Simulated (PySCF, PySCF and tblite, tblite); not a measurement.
# C₅H₁₃O₂S+: conformers and averaged spectra

Aim: find the conformers of C₅H₁₃O₂S+ (`COC[S+](C)COC`), weigh them, and average their properties.

Computed with tblite 0.8.0 (tight binding) and PySCF 2.14.0 (DFT, with response routines of our own); each step states its level. Atoms count from 0 throughout.

## (1) The starting structure

21 atoms, charge 1, multiplicity 1; geometry from: MMFF94s geometry.

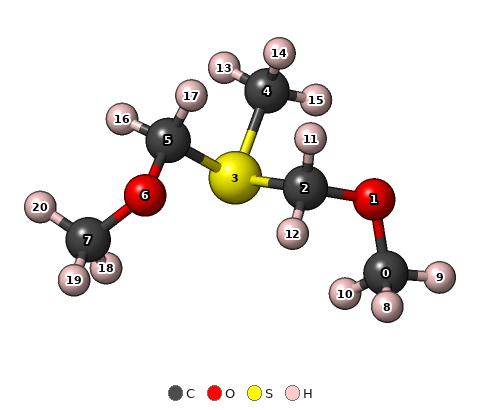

The starting geometry (carbon dark grey, oxygen red, sulfur yellow, hydrogen pink), atoms numbered.

## (2) GFN2-xTB relaxation, conformer 1

Job settings and geometry (Å):

```
{"job": {"xc": "GFN2-xTB", "basis": "xTB", "kind": "relax"}, "charge": 1, "multiplicity": 1}
C     -2.845600     1.208200     0.005700
O     -2.402100    -0.108000     0.243100
C     -1.024900    -0.155600     0.664000
S      0.031800    -0.161400    -0.810200
C     -0.439600    -1.817700    -1.370300
C      1.526200    -0.684400     0.065300
O      1.969400     0.367900     0.918400
C      2.794200     1.318000     0.254400
H     -2.789600     1.808900     0.920400
H     -3.905500     1.157000    -0.299200
H     -2.283600     1.683600    -0.796600
H     -0.892700    -1.071400     1.241800
H     -0.785900     0.703800     1.307400
H      0.268600    -2.130800    -2.156400
H     -0.431400    -2.536800    -0.562200
H     -1.444000    -1.766400    -1.797200
H      2.303400    -0.957600    -0.655600
H      1.320200    -1.562600     0.692400
H      2.245400     1.797100    -0.563400
H      3.084000     2.085000     0.976000
H      3.692600     0.840200    -0.124100
```

Command:

```console
$ OMP_NUM_THREADS=1 python ens_run.py task.json out
```

The driver reads the study from task.json and runs its stages one after another.

The program printed:

```text
step      E/eV     max force
  0    -768.43659    2.548
  1    -768.64642    1.267
  2    -768.70650    0.696
  3    -768.72427    0.449
  4    -768.74183    0.226
  5    -768.74909    0.231
  6    -768.75826    0.227
  7    -768.76474    0.164
  8    -768.77020    0.149
  9    -768.77439    0.140
 10    -768.77859    0.144
 11    -768.78246    0.140
 12    -768.78572    0.134
 13    -768.78815    0.155
 14    -768.79008    0.130
 15    -768.79161    0.091
 16    -768.79261    0.057
 17    -768.79318    0.051
 18    -768.79358    0.044
 19    -768.79396    0.045
 20    -768.79433    0.051
 21    -768.79464    0.054
 22    -768.79487    0.042
 23    -768.79505    0.033
 24    -768.79505    0.033
 25    -768.79514    0.023
 26    -768.79533    0.022
 27    -768.79539    0.023
 28    -768.79555    0.028
 29    -768.79565    0.022
 30    -768.79580    0.027
 31    -768.79599    0.032
 32    -768.79626    0.054
 33    -768.79661    0.069
 34    -768.79705    0.063
 35    -768.79751    0.037
 36    -768.79791    0.040
 37    -768.79824    0.041
 38    -768.79859    0.057
 39    -768.79901    0.059
 40    -768.79949    0.054
 41    -768.79997    0.047
 42    -768.80045    0.045
 43    -768.80096    0.045
 44    -768.80153    0.049
 45    -768.80212    0.046
 46    -768.80263    0.049
 47    -768.80315    0.066
 48    -768.80374    0.060
 49    -768.80383    0.067
 50    -768.80440    0.044
 51    -768.80457    0.025
 52    -768.80472    0.022
 53    -768.80488    0.024
 54    -768.80500    0.023
 55    -768.80509    0.025
 56    -768.80515    0.022
 57    -768.80523    0.021
 58    -768.80533    0.026
 59    -768.80545    0.032
 60    -768.80559    0.030
 61    -768.80578    0.050
 62    -768.80603    0.060
 63    -768.80634    0.047
 64    -768.80664    0.035
 65    -768.80684    0.026
 66    -768.80698    0.033
 67    -768.80712    0.024
 68    -768.80721    0.049
 69    -768.80733    0.020
 70    -768.80740    0.017
 71    -768.80745    0.019
 72    -768.80749    0.013
 73    -768.80754    0.014
 74    -768.80756    0.014
 75    -768.80757    0.014
 76    -768.80760    0.014
 77    -768.80764    0.014
 78    -768.80769    0.020
 79    -768.80775    0.023
 80    -768.80782    0.024
 81    -768.80790    0.022
 82    -768.80802    0.024
 83    -768.80816    0.023
 84    -768.80830    0.028
 85    -768.80838    0.025
 86    -768.80844    0.015
 87    -768.80847    0.010
 88    -768.80849    0.011
 89    -768.80851    0.014
 90    -768.80853    0.014
 91    -768.80857    0.012
 92    -768.80862    0.016
 93    -768.80867    0.015
 94    -768.80872    0.019
 95    -768.80877    0.019
 96    -768.80882    0.013
 97    -768.80886    0.013
 98    -768.80889    0.011
 99    -768.80892    0.017
100    -768.80897    0.019
101    -768.80905    0.024
102    -768.80913    0.024
103    -768.80922    0.024
104    -768.80930    0.021
105    -768.80939    0.025
106    -768.80947    0.021
107    -768.80953    0.017
108    -768.80958    0.016
109    -768.80963    0.018
110    -768.80970    0.019
111    -768.80977    0.021
112    -768.80983    0.016
113    -768.80987    0.013
114    -768.80991    0.012
115    -768.80995    0.014
116    -768.81000    0.013
117    -768.81004    0.014
118    -768.81008    0.014
119    -768.81012    0.018
120    -768.81015    0.013
121    -768.81018    0.010
122    -768.81019    0.008
123    -768.81021    0.010
124    -768.81023    0.012
125    -768.81024    0.009
126    -768.81025    0.005
127    -768.81026    0.006
128    -768.81027    0.008
129    -768.81028    0.009
130    -768.81029    0.008
131    -768.81031    0.012
132    -768.81033    0.014
133    -768.81037    0.017
134    -768.81041    0.020
135    -768.81045    0.018
136    -768.81049    0.016
137    -768.81052    0.019
138    -768.81055    0.015
139    -768.81058    0.010
140    -768.81061    0.010
141    -768.81063    0.012
142    -768.81066    0.014
143    -768.81070    0.014
144    -768.81074    0.016
145    -768.81077    0.016
146    -768.81080    0.016
147    -768.81084    0.017
148    -768.81087    0.016
149    -768.81091    0.013
150    -768.81094    0.014
151    -768.81097    0.012
152    -768.81100    0.010
153    -768.81102    0.010
154    -768.81104    0.011
155    -768.81106    0.010
156    -768.81109    0.011
157    -768.81112    0.009
158    -768.81114    0.009
159    -768.81116    0.008
160    -768.81118    0.009
161    -768.81120    0.009
162    -768.81121    0.010
163    -768.81123    0.008
164    -768.81124    0.009
165    -768.81125    0.008
166    -768.81126    0.009
167    -768.81127    0.008
168    -768.81128    0.009
169    -768.81129    0.007
170    -768.81129    0.005
171    -768.81130    0.004
172    -768.81130    0.003
```

Wall time 1.2 s (1 thread of Arm Neoverse V1, shared host).

The energy fell by 0.375 eV, and the atoms moved 0.30 Å (root mean square).

**GFN2-xTB relaxation, conformer 2**

Job settings and geometry (Å):

```
{"job": {"xc": "GFN2-xTB", "basis": "xTB", "kind": "relax"}, "charge": 1, "multiplicity": 1}
C     -3.548300     0.438900     0.450100
O     -2.267700     0.917100     0.095800
C     -1.259500    -0.077400     0.337700
S      0.338800     0.672700    -0.040100
C      0.142000     0.700100    -1.820500
C      1.269900    -0.879800     0.040200
O      2.565400    -0.692500    -0.529700
C      3.499800    -0.118100     0.389600
H     -3.816200    -0.434600    -0.152300
H     -4.283000     1.236400     0.253300
H     -3.605600     0.189300     1.513500
H     -1.454300    -0.951000    -0.297300
H     -1.273500    -0.370700     1.397900
H     -0.575300     1.478200    -2.092200
H      1.101400     0.958800    -2.282200
H     -0.206400    -0.258800    -2.201300
H      0.765900    -1.649300    -0.535500
H      1.339800    -1.226200     1.081400
H      3.174400     0.877300     0.708400
H      3.629800    -0.770000     1.263000
H      4.453700    -0.023500    -0.119100
```

The program printed:

```text
step      E/eV     max force
  0    -768.31528    2.410
  1    -768.46721    1.176
  2    -768.51292    0.456
  3    -768.52707    0.307
  4    -768.53964    0.195
  5    -768.54378    0.170
  6    -768.54948    0.155
  7    -768.55367    0.123
  8    -768.55737    0.113
  9    -768.56036    0.119
 10    -768.56364    0.146
 11    -768.56708    0.155
 12    -768.57033    0.129
 13    -768.57307    0.118
 14    -768.57559    0.127
 15    -768.57797    0.126
 16    -768.57971    0.083
 17    -768.58062    0.052
 18    -768.58116    0.051
 19    -768.58173    0.070
 20    -768.58248    0.084
 21    -768.58329    0.074
 22    -768.58398    0.062
 23    -768.58461    0.063
 24    -768.58536    0.069
 25    -768.58632    0.078
 26    -768.58741    0.082
 27    -768.58850    0.077
 28    -768.58965    0.108
 29    -768.59114    0.133
 30    -768.59312    0.156
 31    -768.59525    0.133
 32    -768.59706    0.099
 33    -768.59851    0.106
 34    -768.59971    0.097
 35    -768.60071    0.084
 36    -768.60152    0.063
 37    -768.60227    0.070
 38    -768.60312    0.085
 39    -768.60413    0.115
 40    -768.60492    0.108
 41    -768.60595    0.069
 42    -768.60680    0.069
 43    -768.60777    0.069
 44    -768.60857    0.089
 45    -768.60944    0.069
 46    -768.61020    0.073
 47    -768.61098    0.061
 48    -768.61175    0.067
 49    -768.61251    0.066
 50    -768.61291    0.094
 51    -768.61384    0.080
 52    -768.61467    0.057
 53    -768.61628    0.084
 54    -768.61737    0.106
 55    -768.61879    0.113
 56    -768.62099    0.116
 57    -768.62388    0.183
 58    -768.61491    0.537
 59    -768.62858    0.183
 60    -768.63192    0.180
 61    -768.63701    0.554
 62    -768.64492    0.123
 63    -768.64958    0.138
 64    -768.64290    0.723
 65    -768.65803    0.152
 66    -768.66182    0.136
 67    -768.65965    0.670
 68    -768.67245    0.128
 69    -768.67572    0.149
 70    -768.68114    0.350
 71    -768.68517    0.194
 72    -768.69179    0.133
 73    -768.70418    0.133
 74    -768.70744    0.330
 75    -768.71261    0.137
 76    -768.71504    0.114
 77    -768.72090    0.234
 78    -768.72463    0.205
 79    -768.72894    0.150
 80    -768.73108    0.111
 81    -768.73554    0.129
 82    -768.73997    0.135
 83    -768.74404    0.128
 84    -768.74726    0.152
 85    -768.74975    0.213
 86    -768.75346    0.138
 87    -768.75853    0.138
 88    -768.76312    0.157
 89    -768.76792    0.159
 90    -768.77100    0.141
 91    -768.77392    0.100
 92    -768.77571    0.078
 93    -768.77688    0.074
 94    -768.77758    0.058
 95    -768.77811    0.060
 96    -768.77866    0.067
 97    -768.77948    0.061
 98    -768.78009    0.069
 99    -768.78079    0.059
100    -768.78139    0.059
101    -768.78192    0.050
102    -768.78229    0.038
103    -768.78229    0.038
104    -768.78243    0.030
105    -768.78273    0.031
106    -768.78282    0.029
107    -768.78299    0.031
108    -768.78310    0.032
109    -768.78327    0.027
110    -768.78345    0.029
111    -768.78367    0.041
112    -768.78393    0.043
113    -768.78427    0.043
114    -768.78465    0.043
115    -768.78502    0.043
116    -768.78536    0.057
117    -768.78574    0.061
118    -768.78622    0.054
119    -768.78676    0.047
120    -768.78725    0.045
121    -768.78764    0.043
122    -768.78802    0.046
123    -768.78844    0.045
124    -768.78893    0.062
125    -768.78946    0.074
126    -768.79010    0.075
127    -768.79088    0.068
128    -768.79176    0.062
129    -768.79252    0.059
130    -768.79321    0.063
131    -768.79402    0.074
132    -768.79495    0.091
133    -768.79564    0.112
134    -768.79666    0.091
135    -768.79741    0.074
136    -768.79816    0.057
137    -768.79881    0.054
138    -768.79952    0.053
139    -768.80004    0.044
140    -768.80059    0.078
141    -768.80117    0.073
142    -768.80194    0.059
143    -768.80274    0.052
144    -768.80312    0.060
145    -768.80380    0.065
146    -768.80438    0.058
147    -768.80488    0.056
148    -768.80523    0.046
149    -768.80554    0.042
150    -768.80583    0.033
151    -768.80602    0.030
152    -768.80613    0.022
153    -768.80624    0.025
154    -768.80640    0.024
155    -768.80657    0.033
156    -768.80676    0.041
157    -768.80697    0.043
158    -768.80722    0.037
159    -768.80752    0.032
160    -768.80776    0.029
161    -768.80791    0.025
162    -768.80800    0.021
163    -768.80809    0.019
164    -768.80820    0.021
165    -768.80831    0.028
166    -768.80839    0.023
167    -768.80846    0.018
168    -768.80851    0.016
169    -768.80857    0.023
170    -768.80864    0.029
171    -768.80871    0.028
172    -768.80880    0.020
173    -768.80892    0.022
174    -768.80908    0.024
175    -768.80925    0.033
176    -768.80942    0.035
177    -768.80958    0.028
178    -768.80971    0.022
179    -768.80980    0.025
180    -768.80987    0.024
181    -768.80994    0.020
182    -768.81001    0.018
183    -768.81008    0.021
184    -768.81017    0.022
185    -768.81027    0.021
186    -768.81038    0.020
187    -768.81048    0.022
188    -768.81058    0.028
189    -768.81071    0.028
190    -768.81086    0.023
191    -768.81099    0.023
192    -768.81111    0.021
193    -768.81122    0.021
194    -768.81134    0.026
195    -768.81146    0.031
196    -768.81155    0.024
197    -768.81163    0.016
198    -768.81169    0.015
199    -768.81176    0.015
200    -768.81182    0.020
201    -768.81189    0.020
202    -768.81197    0.020
203    -768.81207    0.022
204    -768.81220    0.024
205    -768.81236    0.034
206    -768.81256    0.038
207    -768.81276    0.033
208    -768.81295    0.031
209    -768.81308    0.023
210    -768.81317    0.020
211    -768.81324    0.018
212    -768.81330    0.018
213    -768.81334    0.014
214    -768.81336    0.012
215    -768.81339    0.011
216    -768.81341    0.011
217    -768.81343    0.011
218    -768.81346    0.014
219    -768.81349    0.014
220    -768.81352    0.011
221    -768.81355    0.013
222    -768.81358    0.018
223    -768.81361    0.020
224    -768.81365    0.016
225    -768.81368    0.015
226    -768.81371    0.013
227    -768.81374    0.015
228    -768.81377    0.018
229    -768.81381    0.014
230    -768.81385    0.017
231    -768.81391    0.020
232    -768.81400    0.026
233    -768.81411    0.029
234    -768.81424    0.022
235    -768.81436    0.025
236    -768.81446    0.030
237    -768.81456    0.028
238    -768.81465    0.027
239    -768.81471    0.019
240    -768.81474    0.010
241    -768.81476    0.009
242    -768.81477    0.007
243    -768.81478    0.005
244    -768.81479    0.005
245    -768.81479    0.006
246    -768.81479    0.007
247    -768.81480    0.007
248    -768.81480    0.006
249    -768.81481    0.005
250    -768.81481    0.004
```

Run time: 1.8 s. Hardware: 1 thread of Arm Neoverse V1, shared host.

The energy fell by 0.500 eV, and the atoms moved 0.85 Å (root mean square).

[end of part 1 of 4]
